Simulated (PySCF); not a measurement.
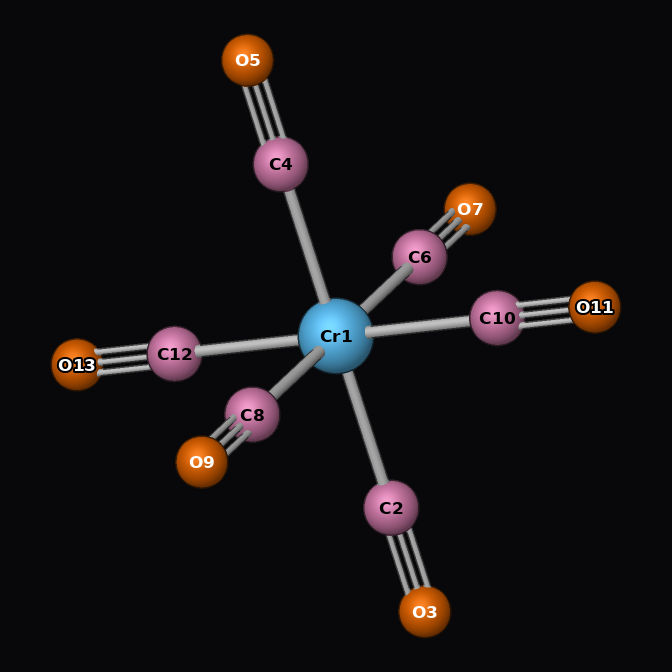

The questions are on Mulliken charges. Charge 0, singlet. The computed structure is the end point of a PBE0-D3(BJ)/def2-SVP optimisation. No frequency run is at hand to confirm it as a minimum. Level of theory: PBE0/pcSseg-1 (pcSseg-2 on Cr), gas phase (PySCF 2.14.0).

Give the Mulliken charges atom by atom.

```csv
atom,value (e)
Cr1,−1.50
C2,0.46
O3,−0.21
C4,0.46
O5,−0.21
C6,0.46
O7,−0.21
C8,0.46
O9,−0.21
C10,0.46
O11,−0.21
C12,0.46
O13,−0.21
```

Mulliken values depend strongly on the basis set and can even reverse the polarity of a bond.

The PySCF run behind this (13 atoms in its input) took 91 s of wall time on one thread (processor not recorded).
